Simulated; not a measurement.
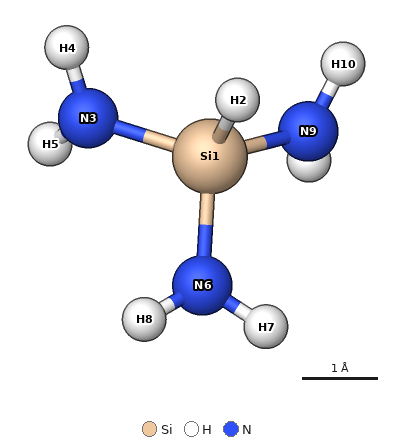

The structure as given in the input (ball-and-stick view, seen at a tilt; atoms are numbered from 1 in the order of the input).

## Nudged elastic band of SiN3H7

The run: nudged elastic band of SiN3H7. Method and program: RKS PBE0/def2-SVP.

It belongs to a series of runs on one base structure; here: band between the two ends. Figures and captions count atoms from 1; the log counts them from 0 in places.

Log
```
Engine: dft, aarch64-unknown-linux-gnu
Functional definition: PBE0
  parameter a = 0.25
  parameter kappa = 0.804
  parameter beta = 0.06672455060314922
  exchange = (1 - a)*pbe_x(kappa = kappa, mu = beta*pi^2/3) + a*exact_x
  correlation = pbe_c(beta = beta)
1035 factors; integrals over basis functions are off by at most 5.3e-4 eV
mean field evaluation 1: about -12437.1558 eV, gradient 8.0e1 eV
mean field evaluation 2: about -12428.4871 eV, gradient 9.9e1 eV
mean field evaluation 4: about -12449.5599 eV, gradient 2.3e0 eV
mean field evaluation 8: about -12449.5901 eV, gradient 7.2e-2 eV
mean field evaluation 16: about -12449.5901 eV, gradient 5.7e-5 eV
mean field -12449.59007753 eV, -457.5139967139 hartree, gradient 5.7e-5 eV, S^2 0.000000; 0 other end points of the search recorded, 0 dependent functions left out
the calculation of the forces begins
reference -12449.59010605 eV, -457.5139977621 hartree; 21, 21 occupied and 74, 74 virtual orbitals, 1035 factors
1036 factors; integrals over basis functions are off by at most 1.1e-3 eV
mean field -12447.94462460 eV, -457.4535274342 hartree, gradient 2.3e-5 eV, S^2 0.000000; 0 other end points of the search recorded, 0 dependent functions left out
[... from here on the field's lines of each further geometry are left out, up to the last ...]
NEB iter   1: max|band force component| = 1.779e1 eV/Å  barrier→ = 5.8086 eV  barrier← = 4.1631 eV  Δτ_max = 0.1972 Å  (176 SCF iters)
NEB iter   2: max|band force component| = 4.133e0 eV/Å  barrier→ = 3.3567 eV  barrier← = 1.7113 eV  Δτ_max = 0.2000 Å  (143 SCF iters)
NEB iter   3: max|band force component| = 1.260e0 eV/Å  barrier→ = 3.2909 eV  barrier← = 1.6455 eV  Δτ_max = 0.2000 Å  (135 SCF iters)
NEB iter   4: max|band force component| = 1.474e0 eV/Å  barrier→ = 3.1599 eV  barrier← = 1.5144 eV  Δτ_max = 0.1039 Å  (134 SCF iters)
NEB iter   5: max|band force component| = 7.488e-1 eV/Å  barrier→ = 2.9837 eV  barrier← = 1.3383 eV  Δτ_max = 0.1005 Å  (133 SCF iters)
NEB iter   6: max|band force component| = 5.100e-1 eV/Å  barrier→ = 2.6781 eV  barrier← = 1.0326 eV  Δτ_max = 0.1014 Å  (132 SCF iters)
NEB iter   7: max|band force component| = 5.812e-1 eV/Å  barrier→ = 2.3245 eV  barrier← = 0.6791 eV  Δτ_max = 0.0500 Å  (129 SCF iters)
NEB iter   8: max|band force component| = 2.726e0 eV/Å  barrier→ = 2.2927 eV  barrier← = 0.6472 eV  CI = image 3  Δτ_max = 0.0501 Å  (122 SCF iters)
NEB iter   9: max|band force component| = 2.754e0 eV/Å  barrier→ = 2.5245 eV  barrier← = 0.8790 eV  CI = image 3  Δτ_max = 0.0972 Å  (128 SCF iters)
NEB iter  10: max|band force component| = 2.519e0 eV/Å  barrier→ = 2.7842 eV  barrier← = 1.1387 eV  CI = image 3  Δτ_max = 0.2000 Å  (131 SCF iters)
NEB iter  11: max|band force component| = 9.857e-1 eV/Å  barrier→ = 3.2315 eV  barrier← = 1.5861 eV  CI = image 3  Δτ_max = 0.1468 Å  (135 SCF iters)
NEB iter  12: max|band force component| = 3.530e-1 eV/Å  barrier→ = 3.2313 eV  barrier← = 1.5859 eV  CI = image 3  Δτ_max = 0.1441 Å  (125 SCF iters)
NEB iter  13: max|band force component| = 4.028e-1 eV/Å  barrier→ = 3.2107 eV  barrier← = 1.5653 eV  CI = image 3  Δτ_max = 0.0775 Å  (122 SCF iters)
NEB iter  14: max|band force component| = 1.349e-1 eV/Å  barrier→ = 3.2057 eV  barrier← = 1.5603 eV  CI = image 3  Δτ_max = 0.0194 Å  (125 SCF iters)
NEB iter  15: max|band force component| = 9.777e-2 eV/Å  barrier→ = 3.2044 eV  barrier← = 1.5589 eV  CI = image 3  Δτ_max = 0.0594 Å  (122 SCF iters)
NEB iter  16: max|band force component| = 7.314e-2 eV/Å  barrier→ = 3.2040 eV  barrier← = 1.5585 eV  CI = image 3  Δτ_max = 0.0172 Å  (121 SCF iters)
the calculation of the forces begins
reference -12447.80353332 eV, -457.4483424251 hartree; 21, 21 occupied and 74, 74 virtual orbitals, 1035 factors
1035 factors; integrals over basis functions are off by at most 1.2e-3 eV
mean field -12446.38642471 eV, -457.3962646444 hartree, gradient 5.7e-5 eV, S^2 0.000000; 1 other end points of the search recorded, 0 dependent functions left out
the calculation of the forces begins
reference -12446.38645296 eV, -457.3962656827 hartree; 21, 21 occupied and 74, 74 virtual orbitals, 1035 factors
NEB iter  17: max|band force component| = 3.630e-2 eV/Å  barrier→ = 3.2037 eV  barrier← = 1.5582 eV  CI = image 3  Δτ_max = 0.0000 Å  (244 SCF iters)
```

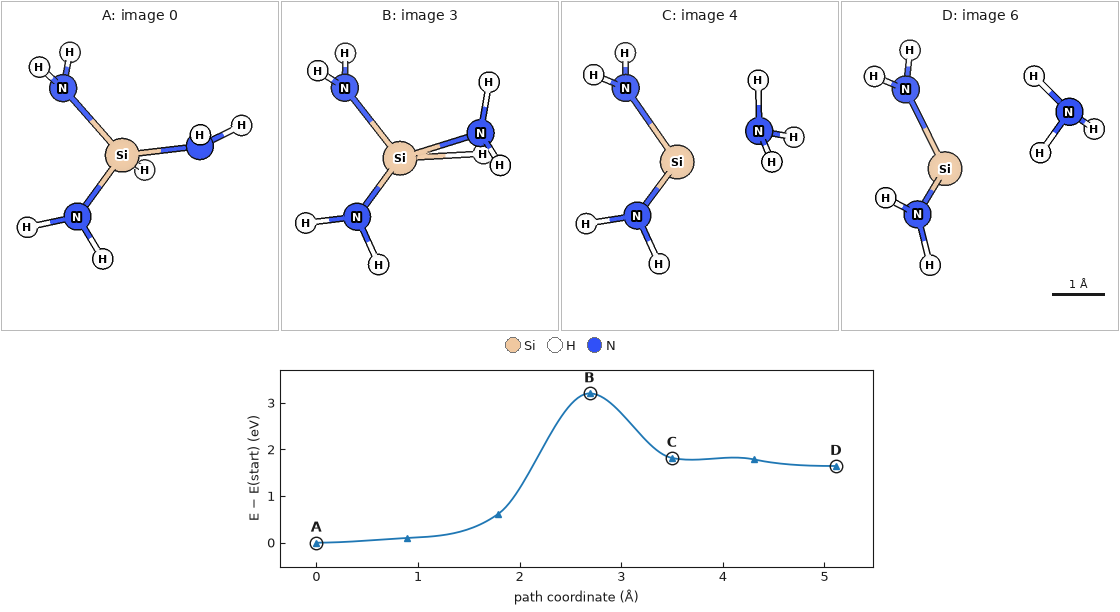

Images of the last band (counted from 0; ball-and-stick, seen at a tilt) above the energy along the path; the line is a cubic interpolation that uses the forces. The highest image is number 3, 3.204 eV above the start and 1.558 eV above the end (the climbing image); the end lies 1.645 eV above the start. The path is 5.11 Å long. The band converged in 17 iterations.

```
Total energy: -12446.38645296 eV, -457.3962656827 hartree
Atom 0 at    -0.262247     0.039661     0.363062 Å, force     0.008152     0.009428     0.013956 eV/Å
Atom 1 at     0.873611    -0.008887     1.538312 Å, force    -0.013353    -0.005683    -0.016904 eV/Å
Atom 2 at     1.669414     0.002157     0.394139 Å, force    -0.014403    -0.000249     0.008871 eV/Å
Atom 3 at     2.162370    -0.851226     0.123862 Å, force     0.007902     0.001454    -0.005943 eV/Å
Atom 4 at     2.225668     0.834614     0.187354 Å, force     0.007951    -0.001631     0.000221 eV/Å
Atom 5 at    -0.591792     1.362762    -0.742525 Å, force    -0.006504     0.012175    -0.011822 eV/Å
Atom 6 at    -1.523069     1.341505    -1.151687 Å, force    -0.000712    -0.008703     0.003026 eV/Å
Atom 7 at    -0.417348     2.303863    -0.401244 Å, force     0.006244    -0.003663     0.003537 eV/Å
Atom 8 at    -0.818665    -1.351297    -0.493485 Å, force     0.011699    -0.002904     0.007626 eV/Å
Atom 9 at    -1.079224    -2.206350    -0.021660 Å, force    -0.003592    -0.000502    -0.003253 eV/Å
Atom 10 at    -0.704018    -1.466804    -1.495827 Å, force    -0.003383     0.000278     0.000683 eV/Å
Dipole moment:     0.187458    -0.044042    -0.243979 e Å
this run last wrote the band of iteration 17 to [file]
```

The last band as extended XYZ (Å, eV, eV/Å)
```
11
Properties=species:S:1:pos:R:3:forces:R:3 image=0 energy=-12449.59008
Si    0.0467   -0.0230    0.2320   -0.0007   0.0025  -0.0021
H    -0.2184   -0.2504    1.6900    0.0028   0.0025  -0.0066
N     1.7648    0.1775    0.1633   -0.0030  -0.0004   0.0050
H     2.3572   -0.3330    0.8075    0.0019  -0.0002  -0.0027
H     2.2338    0.3341   -0.7219   -0.0009  -0.0008   0.0004
N    -0.5658    1.3758   -0.5688   -0.0034  -0.0034   0.0052
H    -1.5577    1.4487   -0.7608    0.0029  -0.0007  -0.0037
H    -0.1494    2.2806   -0.3847    0.0008   0.0013   0.0021
N    -0.7802   -1.3355   -0.5359   -0.0008   0.0006   0.0035
H    -0.8334   -2.2365   -0.0757   -0.0004  -0.0006  -0.0014
H    -0.7629   -1.4384   -1.5445    0.0007  -0.0010   0.0003
11
Properties=species:S:1:pos:R:3:forces:R:3 image=1 energy=-12449.48905
Si    0.0627   -0.0282    0.2030   -0.0159  -0.0158  -0.0042
H    -0.2197   -0.1796    1.6710   -0.0798  -0.0301  -0.0032
N     1.7753   -0.0217   -0.0434    0.0116   0.0065  -0.0125
H     2.3771   -0.6231    0.5060    0.0169   0.0340   0.0548
H     2.2563    0.8238   -0.3231   -0.0007  -0.0031  -0.0921
N    -0.5253    1.3959   -0.5777    0.0129   0.0134   0.0019
H    -1.4956    1.3828   -0.8705    0.0022   0.0100   0.0392
H    -0.2301    2.3315   -0.3279    0.0304  -0.0022   0.0167
N    -0.8132   -1.3366   -0.5091    0.0327  -0.0029  -0.0053
H    -1.0235   -2.1569    0.0466   -0.0096   0.0123   0.0051
H    -0.6293   -1.5879   -1.4746   -0.0006  -0.0221  -0.0003
11
Properties=species:S:1:pos:R:3:forces:R:3 image=2 energy=-12448.96946
Si    0.0469    0.0154    0.2303    0.7735  -0.0544  -0.3097
H     0.2445   -0.0267    1.7129   -1.5080  -0.0322   0.4105
N     1.7586    0.0010   -0.0585    0.2325   0.0097  -1.1500
H     2.2395   -0.8475    0.2096    0.1857  -0.0021   0.1656
H     2.2825    0.8240    0.2142    0.1564  -0.0374   0.0094
N    -0.6175    1.3737   -0.6057   -0.0692   0.0335   0.3415
H    -1.5127    1.3037   -1.0763    0.0059  -0.1029   0.2154
H    -0.3785    2.3355   -0.4093    0.0964   0.0808  -0.0300
N    -0.7962   -1.3263   -0.4606    0.0546   0.0553   0.1196
H    -1.0397   -2.1892    0.0064    0.0809   0.0504   0.1131
H    -0.6926   -1.4635   -1.4627   -0.0088  -0.0006   0.1145
11
Properties=species:S:1:pos:R:3:forces:R:3 image=3 energy=-12446.38643
Si   -0.2622    0.0397    0.3631    0.0082   0.0094   0.0140
H     0.8736   -0.0089    1.5383   -0.0134  -0.0057  -0.0169
N     1.6694    0.0022    0.3941   -0.0144  -0.0002   0.0089
H     2.1624   -0.8512    0.1239    0.0079   0.0015  -0.0059
H     2.2257    0.8346    0.1874    0.0080  -0.0016   0.0002
N    -0.5918    1.3628   -0.7425   -0.0065   0.0122  -0.0118
H    -1.5231    1.3415   -1.1517   -0.0007  -0.0087   0.0030
H    -0.4173    2.3039   -0.4012    0.0062  -0.0037   0.0035
N    -0.8187   -1.3513   -0.4935    0.0117  -0.0029   0.0076
H    -1.0792   -2.2064   -0.0217   -0.0036  -0.0005  -0.0033
H    -0.7040   -1.4668   -1.4958   -0.0034   0.0003   0.0007
11
Properties=species:S:1:pos:R:3:forces:R:3 image=4 energy=-12447.77042
Si   -0.5739    0.0582    0.4661   -0.2834   0.0261   0.0940
H     1.5289   -0.0309    1.5573    0.5938  -0.0168   0.0116
N     1.5838    0.0173    0.5397   -0.0647   0.0112   0.1236
H     2.0244   -0.8285    0.1712   -0.1260   0.0198   0.0353
H     2.1199    0.8355    0.2419   -0.0922  -0.0025   0.0375
N    -0.5759    1.3349   -0.7924    0.0136  -0.0235  -0.0498
H    -1.4585    1.3320   -1.3030    0.0545  -0.0120  -0.1315
H    -0.4856    2.2711   -0.3991   -0.0585  -0.0298   0.0005
N    -0.8132   -1.3500   -0.5333    0.0039  -0.0015  -0.0262
H    -1.1310   -2.2128   -0.1103   -0.0487  -0.0039  -0.0661
H    -0.6842   -1.4268   -1.5378    0.0078   0.0330  -0.0289
11
Properties=species:S:1:pos:R:3:forces:R:3 image=5 energy=-12447.80350
Si   -0.7933    0.0531    0.5109   -0.1536   0.0023   0.0375
H     1.5483   -0.0161    1.5561    0.0385   0.0093  -0.0196
N     2.1440   -0.0217    0.7305    0.4084  -0.0260   0.1230
H     1.8846   -0.8217    0.1611   -0.0976   0.0024  -0.0288
H     1.9602    0.8228    0.1973   -0.1077  -0.0097  -0.0566
N    -0.7025    1.3252   -0.6771   -0.1015  -0.0021   0.0986
H    -1.1875    1.2851   -1.5679    0.1837  -0.0375  -0.1742
H    -0.6097    2.2852   -0.3638   -0.0899   0.0102   0.0259
N    -0.8838   -1.3205   -0.5418   -0.0561   0.0172   0.0056
H    -1.0838   -2.2367   -0.1572    0.0330  -0.0170  -0.0172
H    -0.7418   -1.3548   -1.5478   -0.0571   0.0510   0.0058
11
Properties=species:S:1:pos:R:3:forces:R:3 image=6 energy=-12447.94463
Si   -1.0655    0.0584    0.5061   -0.0001   0.0037   0.0064
H     1.9189    0.0071    1.6176   -0.0007  -0.0001  -0.0018
N     2.2252   -0.0353    0.6460   -0.0038   0.0002  -0.0039
H     1.7579   -0.8488    0.2465   -0.0007   0.0027   0.0020
H     1.7952    0.7677    0.1878    0.0000  -0.0030   0.0027
N    -0.8217    1.3392   -0.6344    0.0043  -0.0105   0.0009
H    -0.6713    1.2626   -1.6365   -0.0007   0.0035  -0.0022
H    -0.8883    2.3063   -0.3392   -0.0011   0.0125  -0.0009
N    -0.9124   -1.3065   -0.5488    0.0048   0.0130   0.0017
H    -1.0443   -2.2454   -0.1914   -0.0013  -0.0168  -0.0019
H    -0.7589   -1.3053   -1.5533   -0.0007  -0.0054  -0.0030
```

This output came from the following input.

The input
```yaml
crystal:
  periodic: [false, false, false]
  atoms:
    - { symbol: Si, position_ang: [0.046718, -0.02297, 0.232041] }
    - { symbol: H, position_ang: [-0.218362, -0.250378, 1.689952] }
    - { symbol: "N", position_ang: [1.76477, 0.177497, 0.163319] }
    - { symbol: H, position_ang: [2.357158, -0.332997, 0.807453] }
    - { symbol: H, position_ang: [2.233837, 0.334111, -0.721938] }
    - { symbol: "N", position_ang: [-0.565821, 1.375809, -0.568836] }
    - { symbol: H, position_ang: [-1.557723, 1.448725, -0.760834] }
    - { symbol: H, position_ang: [-0.14943, 2.280555, -0.384715] }
    - { symbol: "N", position_ang: [-0.780172, -1.335482, -0.53589] }
    - { symbol: H, position_ang: [-0.8334, -2.236505, -0.07572] }
    - { symbol: H, position_ang: [-0.762875, -1.438366, -1.544531] }
basis:
  gaussian: { orbitals: def2-SVP }
hamiltonian:
  xc: pbe0
neb:
  order_check: false
  images: 5
  f_tol: 0.05
  max_iterations: 60
  final_atoms:
    - { symbol: Si, position_ang: [-1.0655015, 0.05840108, 0.50612727] }
    - { symbol: H, position_ang: [1.91888317, 0.00708711, 1.61760451] }
    - { symbol: "N", position_ang: [2.22516171, -0.03532896, 0.64596119] }
    - { symbol: H, position_ang: [1.75789266, -0.84880744, 0.24651135] }
    - { symbol: H, position_ang: [1.79516036, 0.76771902, 0.1877519] }
    - { symbol: "N", position_ang: [-0.82172022, 1.33920261, -0.63436127] }
    - { symbol: H, position_ang: [-0.67130375, 1.26263811, -1.63651704] }
    - { symbol: H, position_ang: [-0.88828821, 2.30632007, -0.33923076] }
    - { symbol: "N", position_ang: [-0.91237748, -1.30651014, -0.54878801] }
    - { symbol: H, position_ang: [-1.04435009, -2.24541811, -0.19141016] }
    - { symbol: H, position_ang: [-0.75885665, -1.30530434, -1.55334798] }
  initial_path:
    images:
      - { positions_ang: [[0.046718, -0.02297, 0.232041], [-0.218362, -0.250378, 1.689952], [1.76477, 0.177497, 0.163319], [2.357158, -0.332997, 0.807453], [2.233837, 0.334111, -0.721938], [-0.565821, 1.375809, -0.568836], [-1.557723, 1.448725, -0.760834], [-0.14943, 2.280555, -0.384715], [-0.780172, -1.335482, -0.53589], [-0.8334, -2.236505, -0.07572], [-0.762875, -1.438366, -1.544531]] }
      - { positions_ang: [[0.03089369, -0.0163539, 0.15445514], [0.12505949, -0.17218913, 1.60885508], [1.82625096, 0.12006297, 0.28442851], [2.38995972, -0.52414701, 0.65043218], [2.30394405, 0.53249074, -0.35830386], [-0.66606469, 1.41159048, -0.57639842], [-1.66674379, 1.44044241, -0.80057206], [-0.21726335, 2.32327462, -0.47223814], [-0.80121979, -1.3858875, -0.56746256], [-1.01453409, -2.19633828, -0.03880466], [-0.7755822, -1.53294639, -1.5840902]] }
      - { positions_ang: [[0.01506939, -0.0097378, 0.07686928], [0.46848097, -0.09400025, 1.52775816], [1.88773192, 0.06262894, 0.40553803], [2.42276145, -0.71529703, 0.49341135], [2.37405109, 0.73087048, 0.00533029], [-0.76630839, 1.44737196, -0.58396085], [-1.77576458, 1.43215982, -0.84031012], [-0.28509671, 2.36599424, -0.55976129], [-0.82226759, -1.436293, -0.59903513], [-1.19566817, -2.15617156, -0.00188933], [-0.78828939, -1.62752678, -1.6236494]] }
      - { positions_ang: [[-0.00075492, -0.0031217, -0.00071658], [0.81190246, -0.01581138, 1.44666124], [1.94921289, 0.0051949, 0.52664754], [2.45556317, -0.90644704, 0.33639053], [2.44415814, 0.92925021, 0.36896443], [-0.86655208, 1.48315343, -0.59152327], [-1.88478536, 1.42387722, -0.88004819], [-0.35293006, 2.40871386, -0.64728443], [-0.84331538, -1.4866985, -0.63060769], [-1.37680226, -2.11600484, 0.03502601], [-0.80099659, -1.72210717, -1.66320859]] }
      - { positions_ang: [[-0.35567045, 0.01738589, 0.16823137], [1.18089603, -0.00817855, 1.50364233], [2.04119583, -0.00831305, 0.56641875], [2.22300633, -0.88723384, 0.3064308], [2.22782555, 0.87540648, 0.30856026], [-0.85160813, 1.43516983, -0.6058026], [-1.48029149, 1.37013085, -1.13220447], [-0.53138277, 2.3745826, -0.54459987], [-0.86633608, -1.42663571, -0.60333446], [-1.26598487, -2.15914259, -0.04045272], [-0.78694994, -1.5831729, -1.62658839]] }
      - { positions_ang: [[-0.71058597, 0.03789348, 0.33717932], [1.5498896, -0.00054572, 1.56062342], [2.13317877, -0.021821, 0.60618997], [1.99044949, -0.86802064, 0.27647107], [2.01149295, 0.82156275, 0.24815608], [-0.83666417, 1.38718622, -0.62008194], [-1.07579762, 1.31638448, -1.38436075], [-0.70983549, 2.34045133, -0.44191531], [-0.88935678, -1.36657293, -0.57606124], [-1.15516748, -2.20228035, -0.11593144], [-0.7729033, -1.44423862, -1.58996818]] }
      - { positions_ang: [[-1.0655015, 0.05840108, 0.50612727], [1.91888317, 0.00708711, 1.61760451], [2.22516171, -0.03532896, 0.64596119], [1.75789266, -0.84880744, 0.24651135], [1.79516036, 0.76771902, 0.1877519], [-0.82172022, 1.33920261, -0.63436127], [-0.67130375, 1.26263811, -1.63651704], [-0.88828821, 2.30632007, -0.33923076], [-0.91237748, -1.30651014, -0.54878801], [-1.04435009, -2.24541811, -0.19141016], [-0.75885665, -1.30530434, -1.55334798]] }
```

Launch command:
```bash
dft run input.yaml --threads 2 --pin off --max-ram 3072MiB --backend cpu --events-out ev --progress --plain --runs-dir out
```

Summary

```tsv
quantity	value
outcome	converged
highest image above the start	3.204 eV
highest image above the end	1.558 eV
hardware	2 threads of Arm Neoverse V2, 24 GiB of memory available, shared host
wall time	2.8 min (CPU time 5.4 min)
peak memory	0.19 GiB
```

Remarks

Whether the highest image is a saddle point, and of what order, was not checked.
